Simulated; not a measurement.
# HfB2/AlN/NbN: conductance for both polarities, part 3 of 7

Aim: does the conductance of HfB2/AlN/NbN change when the barrier's polarity is reversed? The lower electrode is HfB2 AlB2(0001), the upper one NbN rock salt(111); the barrier is AlN zinc blende(111) (whole bilayers). In the first transport cell, after relaxation, the nearest pair of electrode and barrier is B–N at 1.61 Å, along the normal, at the lower face and Nb–Al at 3.17 Å, at a slant, at the upper one. All share a net of side 3.15 Å, which strains the lower electrode by +0.0 %, the upper one by +0.8 % and the barrier by +1.2 %, against typed lattice constants near PBE's. The first steps treat the bulk electrodes alone.

PBE DFT, plane waves, PAW files (the session's first sound run).

So far. Step 4 (Relaxation, box 37.1 Å, polarity N face on the lower …): The largest force component on a free atom ends at 0.037 eV/Å. At one or more of this run's solves the program warned of density in the dipole ramp over its bound, where dipole, forces and levels can be off.

### 5. T(E) of the junction, polarity N face on the lower electrode, gap between the electrodes 12.69 Å

This step: PBE DFT, plane waves, PAW files; ballistic transmission by layer matching between semi-infinite leads.

System of this step: HfB2/AlN/NbN. The cell holds 46 atoms: 16 B, 7 Hf, 11 N, 4 Al and 8 Nb. Its edges and angles: a = 3.150 Å, b = 3.150 Å, c = 68.588 Å, α = 90.0°, β = 90.0°, γ = 120.0°. Regions: left electrode, 23 atoms (16 B and 7 Hf); barrier, 8 atoms (4 N and 4 Al); right electrode, 15 atoms (8 Nb and 7 N). Vacuum lies along c.

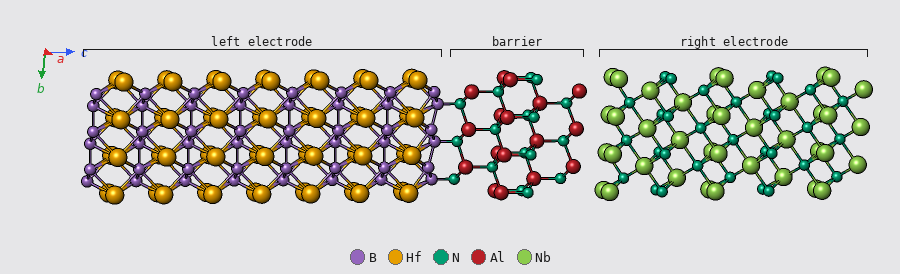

The cell of this step (boron purple, hafnium orange, nitrogen teal, aluminium red, niobium green). Bonds to atoms that aren't drawn are left out. 1×3×1 cells are drawn. Some periodic images of atoms are drawn too.

The relaxed core is set between ideal electrode layers (this cell holds 8 atomic planes between the electrodes; where that differs from the relaxed slab, whole periods were copied in or cut out without a new relaxation), which the solver continues as semi-infinite leads. A wide energy window on a coarse mesh (12×12) shows where the Fermi level lies against the barrier's bands; the projected density of states shows how far the metals' states reach in.

Input file input.yaml:

```yaml
crystal:
  lattice:
    - [3.15, 0.0, 0.0]
    - [-1.575, 2.7279800219, 0.0]
    - [0.0, 0.0, 68.5877624131]
  atoms:
    - { symbol: B, position: [0.33333333, 0.66666667, 0.1020590227] }
    - { symbol: B, position: [0.66666667, 0.33333333, 0.1020590227] }
    - { symbol: Hf, position: [0.0, 0.0, 0.1274664751] }
    - { symbol: B, position: [0.33333333, 0.66666667, 0.1528739276] }
    - { symbol: B, position: [0.66666667, 0.33333333, 0.1528739276] }
    - { symbol: Hf, position: [0.0, 0.0, 0.17828138] }
    - { symbol: B, position: [0.33333333, 0.66666667, 0.2036888324] }
    - { symbol: B, position: [0.66666667, 0.33333333, 0.2036888324] }
    - { symbol: Hf, position: [0.0, 0.0, 0.2290962849] }
    - { symbol: B, position: [0.33333333, 0.66666667, 0.2545037373] }
    - { symbol: B, position: [0.66666667, 0.33333333, 0.2545037373] }
    - { symbol: Hf, position: [0.0, 0.0, 0.2799111897] }
    - { symbol: B, position: [0.33333333, 0.66666667, 0.3053186422] }
    - { symbol: B, position: [0.66666667, 0.33333333, 0.3053186422] }
    - { symbol: Hf, position: [0.0, 0.0, 0.3307260946] }
    - { symbol: B, position: [0.33333333, 0.66666667, 0.356133547] }
    - { symbol: B, position: [0.66666667, 0.33333333, 0.356133547] }
    - { symbol: Hf, position: [0.0, 0.0, 0.3815409995] }
    - { symbol: B, position: [0.33333333, 0.66666667, 0.4069484519] }
    - { symbol: B, position: [0.66666667, 0.33333333, 0.4069484519] }
    - { symbol: Hf, position: [0.0, 0.0, 0.4323559044] }
    - { symbol: B, position: [0.33333333, 0.66666667, 0.4591475842] }
    - { symbol: B, position: [0.66666667, 0.33333333, 0.452477621] }
    - { symbol: "N", position: [0.33333333, 0.66666667, 0.4825993134] }
    - { symbol: Al, position: [0.66666667, 0.33333333, 0.4913218796] }
    - { symbol: "N", position: [0.66666667, 0.33333333, 0.5190241037] }
    - { symbol: Al, position: [0.0, 0.0, 0.5282514087] }
    - { symbol: "N", position: [0.0, 0.0, 0.5559560761] }
    - { symbol: Al, position: [0.33333333, 0.66666667, 0.5651558832] }
    - { symbol: "N", position: [0.33333333, 0.66666667, 0.5928941007] }
    - { symbol: Al, position: [0.66666667, 0.33333333, 0.6029398908] }
    - { symbol: Nb, position: [0.0, 0.0, 0.6408126864] }
    - { symbol: "N", position: [0.33333333, 0.66666667, 0.6581803042] }
    - { symbol: Nb, position: [0.66666667, 0.33333333, 0.6766234329] }
    - { symbol: "N", position: [0.0, 0.0, 0.6950665616] }
    - { symbol: Nb, position: [0.33333333, 0.66666667, 0.7135096903] }
    - { symbol: "N", position: [0.66666667, 0.33333333, 0.731952819] }
    - { symbol: Nb, position: [0.0, 0.0, 0.7503959477] }
    - { symbol: "N", position: [0.33333333, 0.66666667, 0.7688390764] }
    - { symbol: Nb, position: [0.66666667, 0.33333333, 0.7872822051] }
    - { symbol: "N", position: [0.0, 0.0, 0.8057253338] }
    - { symbol: Nb, position: [0.33333333, 0.66666667, 0.8241684625] }
    - { symbol: "N", position: [0.66666667, 0.33333333, 0.8426115912] }
    - { symbol: Nb, position: [0.0, 0.0, 0.8610547199] }
    - { symbol: "N", position: [0.33333333, 0.66666667, 0.8794978486] }
    - { symbol: Nb, position: [0.66666667, 0.33333333, 0.8979409773] }
kpoints:
  mp_grid: { grid: [12, 12, 1] }
scf:
  occupations: { method: fermi_dirac, width: 0.1 }
  max_iter: 150
hamiltonian:
  xc: pbe
output:
  transmission:
    kmesh: [12, 12]
    e_range: [-2.5, 2.5]
    de: 0.1
    leads: [[9, 12], [38, 40]]
  dos: { projected: true, e_range: [-6, 5], de: 0.05 }
  write_potential: true
  write_density: true
  volumetric_format: npy
  elf: true
```

Launch:

```console
> dft run input.yaml --threads 4 --pin off --max-ram 12288MiB --backend cpu --events-out ev --progress --plain --runs-dir out
```

Numbers of over 12 decimals in the logs are rounded to 6 here.

What it wrote:

```text
[...]
Crystal: 46 atoms, lattice volume = 589.384 Å³
Basis set: ecut = 420 eV, 11401 PW (Γ)
Bands: 247, of which v1, the nominal top of the filled ones, is band 201 counted from 1 (200 counted from 0)
Symmetry: 6 space group operations
[...]
k-points: 19 of 144 (time reversal used)
[...]
SCF iter   1: F=—  HF=-155377.026868 eV  |F-HF|=—  |Δ(HF+E_count)|=         —  Δρ=9.53e-3  dr2=6.16e1  ethr=1.77e-3  ⟨swp⟩=7.5  Hψ=20966  notcnv=0  defer=102
[...]
SCF iter  11: F=-155376.632053 eV  HF=-155376.632053 eV  |F-HF|=3.20e-8  |Δ(HF+E_count)|=   5.72e-8  Δρ=1.81e-6  dr2=5.15e-8  ethr=2.49e-11  ⟨swp⟩=17.2  Hψ=22092  notcnv=0
SCF 1 converged in 11 iterations: F = -155376.632053 eV  dr2 = 5.15e-8
[...]
transmission: 117 of 1140 steps passed
transmission: 229 of 1140 steps passed
[...]
transmission: 1140 of 1140 steps passed
WARN: The output density's exchange-correlation potential varies sharply where the density is thin. Do not read a vacuum level from v_tot or v_xc, or from such a field of the output density. On a cell that repeats whose density bears no net charge and no dipole along the vacuum's axis use v_es (v_loc + v_h of the components); under efield.dipole_correction with no amplitude use v_es + v_field, which holds any externa [...]
SCF converged after 11 iterations
Free energy (F): -155376.632053 eV
[...]
Internal energy: -155376.196640 eV  (E = F + TS)
E sigma→0 (E₀):  -155376.414347 eV
Entropy (-TS):   -0.435413 eV (-9.465 meV/atom)
Fermi energy:    13.413908 eV
[...]
--- Band table (eV; the first three rows and the last of 19) ---
  k-point 0: bands = [... 197 lower, 12.9130, 12.9130, 13.3353, 13.3988, 13.3988, 13.4910, 13.5278, 13.5278, ... 42 higher]
  k-point 1: bands = [... 197 lower, 12.8686, 12.9947, 13.0508, 13.1962, 13.2687, 13.3794, 13.5022, 13.5462, ... 42 higher]
  k-point 2: bands = [... 197 lower, 12.7876, 12.8247, 12.8691, 12.9041, 13.1068, 13.2983, 13.4220, 13.5158, ... 42 higher]
  k-point 18: bands = [... 197 lower, 13.1016, 13.1091, 13.4798, 13.6532, 13.6840, 13.7739, 13.7739, 13.9578, ... 42 higher]
--- Transmission ---
  basis      : 73 plane waves across, 60 finite elements along
  points     : 19, standing for a mesh of 12 x 12
  energies   : 51 from -2.500000 to 2.500000 eV about the Fermi level, 0.100000 eV apart; the leads are filled to 0.000000 eV, and channels, transmission and decay are at 0.000000 eV
  crystal 0  : B2Hf1, at the sites [9, 12], period 3.4853 Å, over 24.40 Å; its Hamiltonian steps by up to 81.4 meV: too much for a lead, lay more layers or, if its atoms are ordered, name the step of that order
    offset         : up to 0.0000 Å between an atom of the period and one for which it stands
    channels       : 3.402778e-1 a spin
    conductance    : none, the energies end too early or step too widely for 300 K: set another output.transmission.e_range or a lower de, or, where they end at an eighth of basis.ecutwfc, a higher one
    slowest decay  : 0.0993 /Å at (0.2500, 0.1667)
  crystal 1  : Nb1N1, at the sites [38, 40], period 2.5299 Å, over 17.71 Å; its Hamiltonian steps by up to 32.9 meV: too much for a lead, lay more layers or, if its atoms are ordered, name the step of that order
[...]
channels       : 1.680556e0 a spin
[...]
slowest decay  : 0.0006 /Å at (0.2500, 0.1667)
  junction   : crystal 0 to crystal 1, 20.77 to 51.35 Å
    transmission   : 2.772678e-3 a spin
[...]
```

The job ended after 4.9 min (4 threads of Arm Neoverse V1, shared host; peak memory 4.9 GiB; 19 min of CPU time).

This run has no spin polarisation although its electron count is odd.

Numbers from this step:

* free energy: -155376.6321 eV
* Fermi energy: 13.41 eV
* level to which the leads are filled: 0 eV from the Fermi level
* transmission at the Fermi level (a spin, zone mean): 0.002773
* channels of the lower lead: 0.3403
* channels of the upper lead: 1.681
* potential step in the lower lead: 81.4 meV
* potential step in the upper lead: 32.9 meV

One spin. The transmission, zone mean by energy, zero at the Fermi level:

```tsv
energy (eV)	transmission, zone mean
-2.5000	0.00893
-2.3000	0.00141
-2.2000	0.00621
-2.0000	0.00502
-1.8000	0.00859
-1.6000	0.0304
-1.5000	0.00482
-1.3000	0.0304
-1.0000	0.00158
-0.8000	6.8e-4
-0.5000	6.2e-5
-0.3000	5.6e-5
0.0000	0.00277
0.1000	0.0136
0.2000	4.6e-4
0.5000	2.8e-4
0.7000	2.8e-4
1.0000	7.5e-4
1.2000	5.4e-4
1.5000	5.7e-4
1.7000	9.2e-4
2.0000	0.00127
2.2000	0.00444
2.3000	0.0198
2.5000	0.0524
```

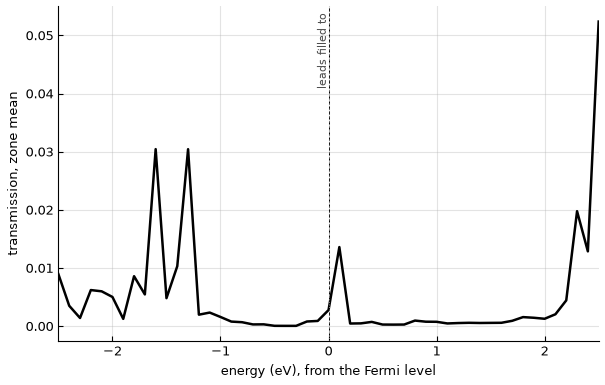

Transmission, zone mean, plotted against energy.

One spin. Table of open channels, zone mean by energy, zero at the Fermi level:

```tsv
energy (eV)	lower lead	upper lead
-2.500	0.646	0.729
-2.000	0.854	0.951
-1.500	0.521	1.33
-1.000	0.632	1.46
-0.500	0.215	1.83
0.000	0.340	1.68
0.500	0.688	1.89
1.000	1.02	2.39
1.500	1.41	2.75
2.000	1.60	2.37
2.500	1.70	1.62
```

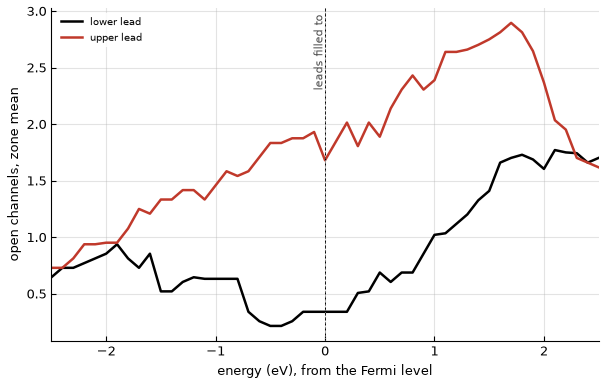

Open channels, zone mean, plotted against energy.

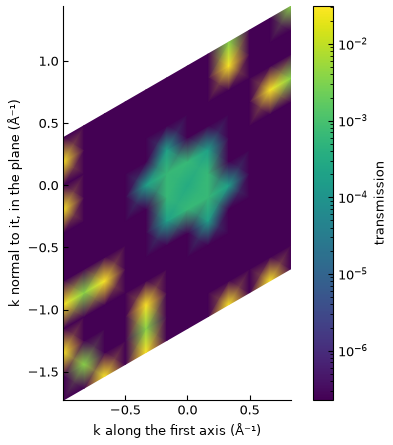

Transmission over k1 and k2. At 0.0000 eV from the Fermi level; zeros and values more than six decades under the largest are shown at that floor.

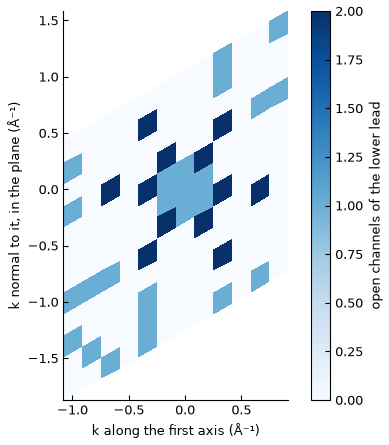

Open channels of the lower lead over k1 and k2. At 0.0000 eV from the Fermi level.

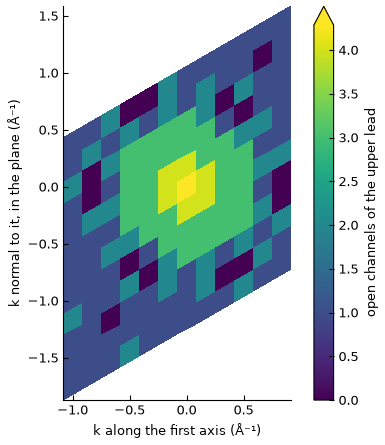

Open channels of the upper lead over k1 and k2. At 0.0000 eV from the Fermi level.

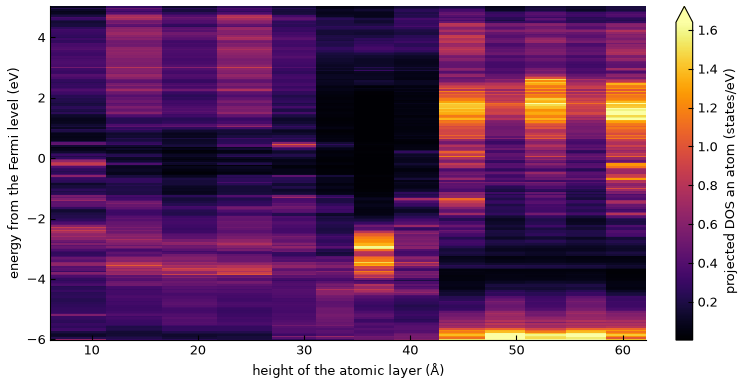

Projected DOS an atom over height of the atomic layer and energy from the Fermi level. Layers: B2 Hf B2 Hf B2 Hf B2 Hf B2 Hf B2 Hf B2 Hf B B N Al N Al N Al N Al Nb N Nb N Nb N Nb N Nb N Nb N Nb N Nb; projections on atoms miss part of the total, and the computed bands can run out at the top of the range; a column is the mean of 3 neighbouring layers, the last of those left over.

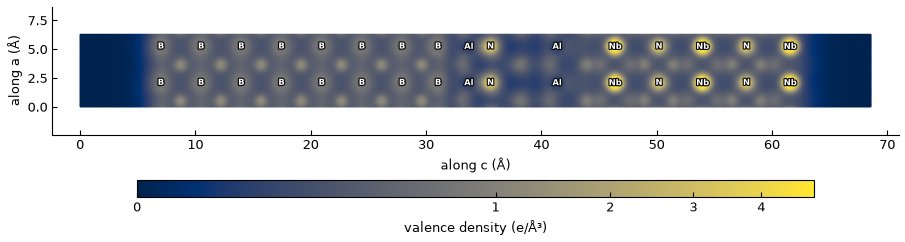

Valence density in the ca plane at fractional y = 0.333, with atoms of B and Al and N and Nb within 0.2 Å of it. It is the smooth field of the valence electrons, not physical close to the nuclei. The colour scale is stretched toward low values.

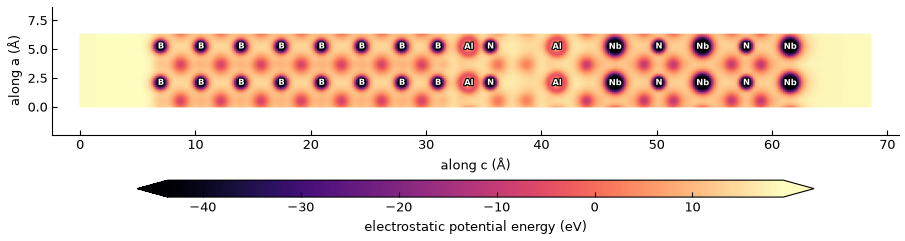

Electrostatic potential energy in the ca plane at fractional y = 0.333, with atoms of B and Al and N and Nb within 0.2 Å of it. With pseudopotentials it is smooth inside the atoms' cores, unlike the true potential.

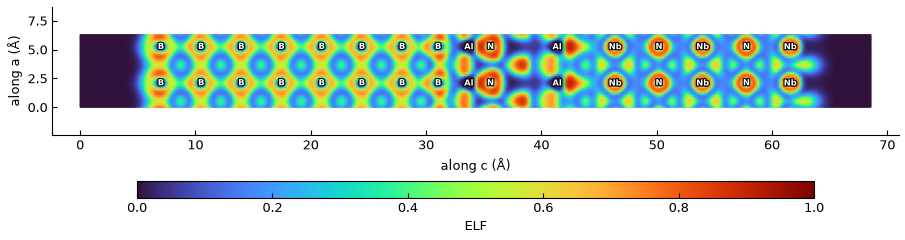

ELF in the ca plane at fractional y = 0.333, with atoms of B and Al and N and Nb within 0.2 Å of it. It is the smooth field of the valence electrons, not physical close to the nuclei.

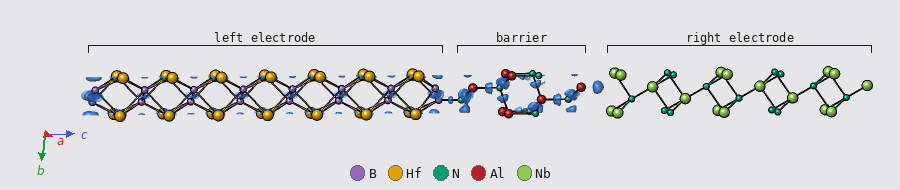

Surface of ELF = 0.84. Bonds to atoms that aren't drawn are left out.

At the Fermi level the transmission is 0.0028, as a zone mean for one spin on this coarse mesh. At the Fermi level the layers of this cell's barrier hold from 0.0042 to 0.14 states an eV and atom. In the worse lead the potential repeats within 81 meV, which the program flags as too much for a lead, so G carries that doubt.

(Continued in part 4 of 7.)

[Logs are printed without paths, hosts, clocks, repeated set-up lines and the standing remarks that a program may print on its own settings, such as how far it seeks lower states.]

[Hosts, paths, dates, database ids (printed as entryN), source tags and the programs' standing remarks are cut or masked in the printed files.]
